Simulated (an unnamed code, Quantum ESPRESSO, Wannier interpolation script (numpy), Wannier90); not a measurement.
# 1T TaS2 monolayer: intrinsic spin Hall effect, part 2 of 3

Aim: the intrinsic spin Hall conductivity of 1T TaS2 monolayer and its change with filling.

Quantum ESPRESSO and Wannier90; PBE, plane waves, spinors with spin–orbit coupling; Wannier interpolation.

So far. Step 4 (Self-consistent run): The run, held to time reversal, converged; its Fermi energy lies at 0.54 eV on this program's zero.

## 8. Wannier90

Level of this step: PBE plane-wave DFT on spinors with spin-orbit coupling, PseudoDojo norm-conserving fully relativistic potentials; Wannier functions (Wannier90).

The subspace is chosen for smoothness across the zone with the frozen states kept; with no localisation steps the functions are the projections of the trial orbitals on that subspace.

Input file w.win:

```
num_wann = 28
num_bands = 94
exclude_bands = 1-8
dis_win_max = 21.36
dis_froz_max = 3.54
dis_num_iter = 100
dis_conv_tol = 1e-7
dis_mix_ratio = 0.8
num_iter = 0
conv_tol = 1e-6
conv_window = 4
num_print_cycles = 50
guiding_centres = true
spinors = true
spn_formatted = true
write_u_matrices = true
begin projections
f=-0.000000,-0.000000,0.500000:s;d
f=0.333333,0.666667,0.594732:s;p
f=0.666667,0.333333,0.405268:s;p
end projections
begin unit_cell_cart
ang
 3.38252926 0.00000000 0.00000000
 -1.69126463 2.92935626 -0.00000000
 0.00000000 -0.00000000 16.17000000
end unit_cell_cart
begin atoms_frac
Ta -0.00000000 -0.00000000 0.50000000
S 0.33333333 0.66666667 0.59473249
S 0.66666667 0.33333333 0.40526751
end atoms_frac
mp_grid = 5 5 1
begin kpoints
 0.0000000000 0.0000000000 0.0000000000
 0.0000000000 0.2000000000 0.0000000000
 0.0000000000 0.4000000000 0.0000000000
 ... (the rest of the uniform mesh)
end kpoints
```

Run with:

```console
$ OMP_NUM_THREADS=1 mpirun -n 4 wannier90.x w > wannier90.out
```

The program printed:

```text
[excerpt: banners, tables of k-points and intermediate centres left out]
                                    SYSTEM
                                    ------
                              Lattice Vectors (Ang)
                    a_1     3.382529   0.000000   0.000000
                    a_2    -1.691265   2.929356  -0.000000
                    a_3     0.000000  -0.000000  16.170000
                   Unit Cell Volume:     160.22260  (Ang^3)
                        Reciprocal-Space Vectors (Ang^-1)
                    b_1     1.857541   1.072452   0.000000
                    b_2    -0.000000   2.144903   0.000000
                    b_3    -0.000000   0.000000   0.388571
 *----------------------------------------------------------------------------*
 |   Site       Fractional Coordinate          Cartesian Coordinate (Ang)     |
 +----------------------------------------------------------------------------+
 | ta   1   0.00000   0.00000   0.50000   |    0.00000  -0.00000   8.08500    |
 | s    1   0.33333   0.66667   0.59473   |   -0.00000   1.95290   9.61682    |
 | s    2   0.66667   0.33333   0.40527   |    1.69126   0.97645   6.55318    |
 *----------------------------------------------------------------------------*
                                ------------
                                K-POINT GRID
                                ------------
             Grid size =  5 x  5 x  1      Total points =   25
 *---------------------------------- MAIN ------------------------------------*
 |  Number of Wannier Functions               :                28             |
 |  Number of Objective Wannier Functions     :                28             |
[... cut ...]
 | Iter  Delta Spread     RMS Gradient      Spread (Ang^2)            |<-- CONV
 +--------------------------------------------------------------------+<-- CONV
 Initial State
      0     0.425E+02     0.0000000000       42.4667870396             <-- CONV
 Final State
  WF centre and spread    1  ( -0.000000,  0.000000,  8.085000 )     2.64515203
  WF centre and spread    2  (  0.000000, -0.000000,  8.085000 )     2.64515203
  WF centre and spread    3  (  0.000000, -0.000000,  8.085000 )     1.90284732
  WF centre and spread    4  ( -0.000000,  0.000000,  8.085000 )     1.90284732
  WF centre and spread    5  ( -0.000000, -0.000000,  8.085000 )     1.30096015
  WF centre and spread    6  (  0.000000, -0.000000,  8.085000 )     1.30096015
  WF centre and spread    7  (  0.000000,  0.000000,  8.085000 )     1.30095949
  WF centre and spread    8  ( -0.000000, -0.000000,  8.085000 )     1.30095949
  WF centre and spread    9  (  0.000000, -0.000000,  8.085000 )     1.67592074
  WF centre and spread   10  (  0.000000, -0.000000,  8.085000 )     1.67592074
  WF centre and spread   11  (  0.000000,  0.000000,  8.085000 )     1.67592003
  WF centre and spread   12  (  0.000000,  0.000000,  8.085000 )     1.67592003
  WF centre and spread   13  ( -0.000016,  1.952913,  9.602230 )     1.01086902
  WF centre and spread   14  ( -0.000016,  1.952913,  9.602230 )     1.01086902
  WF centre and spread   15  ( -0.000000,  1.952904,  9.645937 )     1.47831114
  WF centre and spread   16  ( -0.000000,  1.952904,  9.645937 )     1.47831114
  WF centre and spread   17  (  0.000015,  1.970722,  9.571393 )     1.43831225
  WF centre and spread   18  (  0.000015,  1.970722,  9.571393 )     1.43831222
  WF centre and spread   19  ( -0.000000,  1.934587,  9.571393 )     1.43832447
  WF centre and spread   20  ( -0.000000,  1.934587,  9.571393 )     1.43832448
  WF centre and spread   21  (  1.691280,  0.976443,  6.567770 )     1.01086903
  WF centre and spread   22  (  1.691280,  0.976443,  6.567770 )     1.01086903
  WF centre and spread   23  (  1.691265,  0.976452,  6.524063 )     1.47831115
  WF centre and spread   24  (  1.691265,  0.976452,  6.524063 )     1.47831115
  WF centre and spread   25  (  1.691249,  0.958634,  6.598607 )     1.43831222
  WF centre and spread   26  (  1.691249,  0.958634,  6.598607 )     1.43831224
  WF centre and spread   27  (  1.691265,  0.994769,  6.598607 )     1.43832448
  WF centre and spread   28  (  1.691265,  0.994769,  6.598607 )     1.43832448
  Sum of centres and spreads ( 13.530117, 23.434850,226.380000 )    42.46678700
         Spreads (Ang^2)       Omega I      =    33.012872449
        ================       Omega D      =     0.027621688
                               Omega OD     =     9.426292903
    Final Spread (Ang^2)       Omega Total  =    42.466787040
 Writing checkpoint file w.chk... done
 *---------------------------------------------------------------------------*
 |                               PLOTTING                                    |
 *---------------------------------------------------------------------------*
 All done: wannier90 exiting
```

Numbers from this step:

```yaml
gauge_invariant_spread: 33.01 Å²
diagonal_spread: 0.02762 Å²
off_diagonal_spread: 9.426 Å²
total_spread: 42.47 Å²
```

## 9. Check of the interpolation

Before any sum the model is held against the path.

Input file w.win:

```
(the same file with)
geninterp = true
```

Run with:

```console
$ OMP_NUM_THREADS=1 postw90.x w > geninterp.out
```

The program printed:

```text
[excerpt: banners, tables of k-points and intermediate centres left out]
                                    SYSTEM
                                    ------
                              Lattice Vectors (Ang)
                    a_1     3.382529   0.000000   0.000000
                    a_2    -1.691265   2.929356  -0.000000
                    a_3     0.000000  -0.000000  16.170000
                   Unit Cell Volume:     160.22260  (Ang^3)
                        Reciprocal-Space Vectors (Ang^-1)
                    b_1     1.857541   1.072452   0.000000
                    b_2    -0.000000   2.144903   0.000000
                    b_3    -0.000000   0.000000   0.388571
 *----------------------------------------------------------------------------*
 |   Site       Fractional Coordinate          Cartesian Coordinate (Ang)     |
 +----------------------------------------------------------------------------+
 | ta   1   0.00000   0.00000   0.50000   |    0.00000  -0.00000   8.08500    |
 | s    1   0.33333   0.66667   0.59473   |   -0.00000   1.95290   9.61682    |
 | s    2   0.66667   0.33333   0.40527   |    1.69126   0.97645   6.55318    |
 *----------------------------------------------------------------------------*
 *-------------------------------- POSTW90 -----------------------------------*
 |  Number of Wannier Functions               :                28             |
 |  Number of electrons per state             :                 1             |
 |  Scissor shift applied to conduction bands :             0.000             |
 |  Number of valence bands                   :       not defined             |
 |  Fermi energy (eV)                         :             0.000             |
 |  Output verbosity (1=low, 5=high)          :                 1             |
[... cut ...]
 *----------------------------------------------------------------------------*
 *----------------------------------------------------------------------------*
 *------------------------Generic Band Interpolation--------------------------*
 |  Compute Properties at given k-points      :                 T             |
 |  Calculate band gradients                  :                 F             |
 |  Write data into a single file             :                 T             |
 *----------------------------------------------------------------------------*
 *---------------------------------- K-MESH ----------------------------------*
 +----------------------------------------------------------------------------+
 |                    Distance to Nearest-Neighbour Shells                    |
 |                    ------------------------------------                    |
 |          Shell             Distance (Ang^-1)          Multiplicity         |
 |          -----             -----------------          ------------         |
 +----------------------------------------------------------------------------+
 | The b-vectors are chosen automatically                                     |
 | The following shells are used:                       1,  2                 |
 +----------------------------------------------------------------------------+
 |                        Shell   # Nearest-Neighbours                        |
 |                        -----   --------------------                        |
 |                          1               2                                 |
 |                          2               6                                 |
 +----------------------------------------------------------------------------+
 | Completeness relation is fully satisfied [Eq. (B1), PRB 56, 12847 (1997)]  |
 +----------------------------------------------------------------------------+
 |                  b_k Vectors (Ang^-1) and Weights (Ang^2)                  |
 |                  ----------------------------------------                  |
 |            No.         b_k(x)      b_k(y)      b_k(z)        w_b           |
 |            ---        --------------------------------     --------        |
 +----------------------------------------------------------------------------+
 |                           b_k Directions (Ang^-1)                          |
 |                           -----------------------                          |
 |            No.           x           y           z                         |
 |            ---        --------------------------------                     |
 +----------------------------------------------------------------------------+
 Reading restart information from file w.chk :
 written on   at 23:01:50 ... done
 *---------------------------------------------------------------------------*
 |                      Generic Band Interpolation routines                  |
 *---------------------------------------------------------------------------*
 |                                All done.                                  |
 *---------------------------------------------------------------------------*
 *===========================================================================*
 *===========================================================================*
 All done: postw90 exiting
```

Wannier model against the run's bands. The electronic bands at the labelled points (eV, zero at the Fermi level; # counts the bands kept):

```tsv
point	#11	#12	#13	#14	#15	#16	#17	#18
Γ	-0.74	-0.74	0.02	0.02	0.11	0.11	0.53	0.53
M	-1.94	-1.94	-1.07	-1.07	2.23	2.23	2.66	2.66
K	-3.39	-3.39	1.40	1.40	1.56	1.56	1.88	1.88
Γ	-0.74	-0.74	0.02	0.02	0.11	0.11	0.53	0.53
```

The same for DFT:

```tsv
point	#11	#12	#13	#14	#15	#16	#17	#18
Γ	-0.74	-0.74	0.02	0.02	0.11	0.11	0.53	0.53
M	-1.98	-1.98	-1.06	-1.06	2.34	2.34	2.99	2.99
K	-3.38	-3.38	1.29	1.29	1.49	1.49	1.79	1.79
Γ	-0.74	-0.74	0.02	0.02	0.11	0.11	0.53	0.53
```

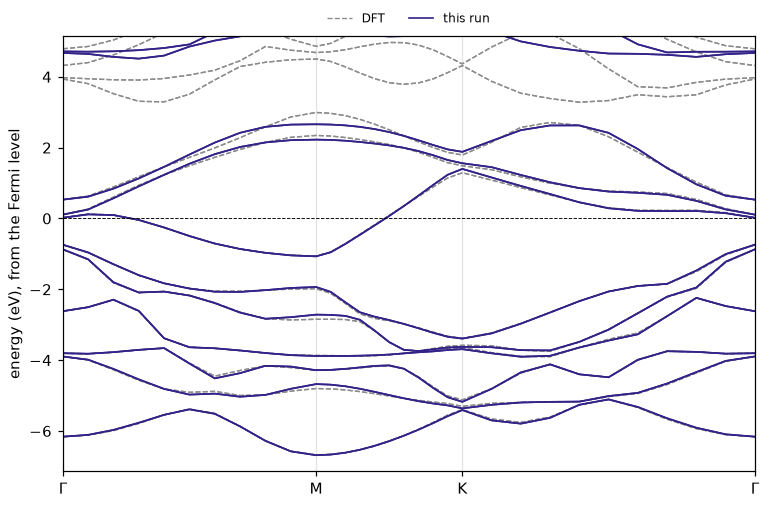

Electronic bands along the path; dashed: DFT.

Numbers from this step:

```yaml
miss_along_the_path_near_the_fermi_energy_r_m_s: 0.031 eV
miss_along_the_path_near_the_fermi_energy_largest: 0.1092 eV
```

## 10. Interpolation on dense meshes

Now the model is summed over the zone. Several meshes show the convergence; the finer ones use the symmetry of the state to skip equivalent points.

A script takes Wannier90's subspace and gauge as they are, with no iterations of its own, and reads the exact spin matrices. Pairs of states closer than 0.02 eV are damped in the spin and orbital sums (the key broadening serves the optics alone). Meshes are rounded to multiples of the Wannier mesh, and the results are averaged over the point group, which imposes its zeros and equalities. The cell holds 16.2 Å along the normal, vacuum included. Logs give S/cm of that cell; tables and results give the sheet's conductance, and components with a current or field along the normal have no meaning.

Input file berry.in:

```
seed = w
model = wannier90
reduce_mesh = true
fermi_energy = 0.54138
temperature = 100
threads = 4
electrons = 17
meshes = 55 55 1  120 120 1  180 180 1
outer_window = -14.32 21.36
frozen_window = -14.32 3.54
broadening = 0.1
```

Run with:

```console
$ python berry.py berry.in
```

The program printed:

```text
Wannier interpolation of Berry-phase quantities

 bands 94, functions 28, k-points 25 (5 5 1), neighbours 8
 states in the outer window: 74 to 92; frozen: 22 to 22
 subspace: Omega_I = 33.0129 A^2 [...]; least singular value of the projections 2.69e-01; [...]; share on the trial orbitals 0.9686
 total spread 42.4668 A^2
   n      centre (A)                     spread (A^2)
   1    0.0000    0.0000    8.0850     2.6452
   2    0.0000    0.0000    8.0850     2.6452
   3    0.0000    0.0000    8.0850     1.9028
   4    0.0000    0.0000    8.0850     1.9028
   5    0.0000    0.0000    8.0850     1.3010
   6    0.0000    0.0000    8.0850     1.3010
[...]
sums are averaged over 24 operations of the point group (12 with time reversal)
 Fermi level of the model for 17 electrons at 100 K: 0.5422 eV (+1 meV from the typed one)
 model ready after 1 s

 anomalous Hall conductivity at the Fermi level (S/cm)
   mesh            T = 0: yz          zx          xy    |  T: yz          zx          xy       seconds   points summed
   55   55    1          0.0         0.0         0.0  |         0.0         0.0         0.0       1.1      3025
  120  120    1          0.0         0.0         0.0  |         0.0         0.0         0.0       0.6      1525
  180  180    1          0.0         0.0         0.0  |         0.0         0.0         0.0       1.1      3175
 mesh 55 55 1: spin Hall z:xy x:yz y:zx     -21.3      -9.6     -10.0; orbital      24.6      47.9      40.1; Nernst   0.000   0.000   0.000
 mesh 120 120 1: spin Hall z:xy x:yz y:zx     -21.4      -9.6     -10.0; orbital      24.6      47.9      40.6; Nernst   0.000   0.000   0.000
 mesh 180 180 1: spin Hall z:xy x:yz y:zx     -21.3      -9.6     -10.0; orbital      24.6      47.9      41.1; Nernst   0.000   0.000   0.000
 largest part removed by the averaging on the shifted mesh 55 55 1 (noise of model and mesh): ahc 0, shc 0, ohc 1

 at the Fermi level, T = 100 K: states below 17.000, density of states 1.510 /eV a cell
[...]
plasma energies xx yy zz (eV):    3.352    3.352    0.000
[...]
spin Hall conductivity ((hbar/e) S/cm); rows current, columns field
   x        -1.8        0.0        0.0
             0.0        1.8       -9.6
             0.0       10.0        0.0
   y         0.0        1.8        9.6
             1.8        0.0        0.0
           -10.0        0.0        0.0
   z         0.0      -21.3        0.0
            21.3        0.0        0.0
             0.0        0.0        0.0
 orbital (atom-centred) Hall conductivity ((hbar/e) S/cm); rows current, columns field
   x      -101.8        0.0        0.0
             0.0      101.8       47.9
             0.0      -41.1        0.0
   y         0.0      101.8      -47.9
           101.8        0.0        0.0
            41.1        0.0        0.0
   z         0.0       24.6        0.0
           -24.6        0.0        0.0
             0.0        0.0        0.0
[...]
done after 4 s
```

Elapsed: 4.3 s, on 4 threads; peak memory 0.19 GiB; 13 s of CPU time.

The model follows the run's bands within 1.5 eV of the Fermi energy to 31 meV r.m.s. and 109 meV at worst, inside the 50 and 400 meV that were set as limits.

On the meshes from coarse to fine the spin Hall component z:xy at 100 K reads -0.089, -0.089 and -0.089 (hbar/e) e²/h. The value is small.

T = 100 K, mesh [180, 180, 1]. The spin Hall conductivity, z:xy by shift of the Fermi energy, zero at the neutral filling:

```tsv
shift of the Fermi energy (eV)	spin Hall conductivity, z:xy ((hbar/e) e²/h)
-1.4	0.167
-1.2	0.227
-1.0	0.271
-0.8	-0.04
-0.6	-0.0590
-0.4	-0.066
-0.2	-0.073
0.0	-0.0890
0.2	-0.098
0.4	-0.145
0.6	-0.204
0.8	-0.284
1.0	-0.294
1.2	-0.311
1.4	0.0330
```

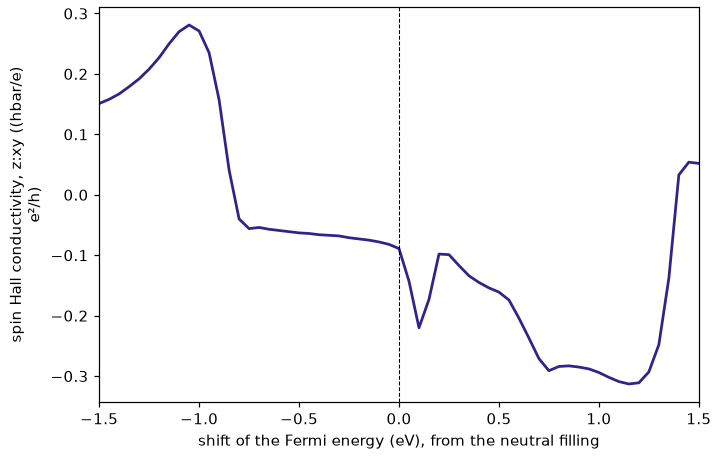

Spin Hall conductivity, z:xy against shift of the Fermi energy.

The orbital current is built from atom-centred L of all projected shells; its size, and at times its sign, hang on that choice and on the model.

T = 100 K, mesh [180, 180, 1]. The orbital Hall conductivity, z:xy by shift of the Fermi energy, zero at the neutral filling:

```tsv
shift of the Fermi energy (eV)	orbital Hall conductivity, z:xy ((hbar/e) e²/h)
-1.4	-0.677
-1.2	-0.848
-1.0	-0.783
-0.8	-0.435
-0.6	-0.118
-0.4	0.049
-0.2	0.111
0.0	0.103
0.2	0.954
0.4	-0.433
0.6	-2.30
0.8	-3.94
1.0	-4.19
1.2	-3.96
1.4	-4.06
```

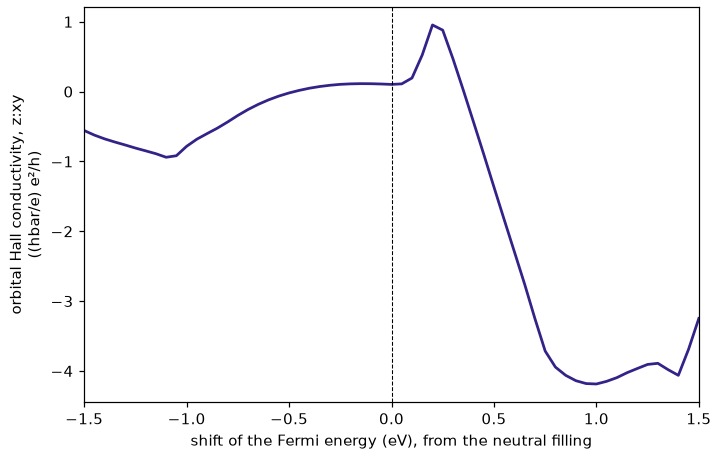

Orbital Hall conductivity, z:xy against shift of the Fermi energy.

[end of part 2 of 3]

[Logs and program files are shortened in this print: banners, set-up blocks, solver, clock and traceback lines can be left out without a mark of their own.]

[Logs are printed without paths, hosts, clocks, repeated set-up lines and the standing remarks that a program may print on its own settings, such as how far it seeks lower states.]

[Hosts, paths, dates, database ids (printed as entryN), source tags and the programs' standing remarks are cut or masked in the printed files.]

[Where a cell is said to come from a database of computed structures, the database is the Materials Project.]

[Lattice constants of own cells that a recipe calls measured were typed without a cited source.]

[This study's Quantum ESPRESSO runs used version 7.5.]
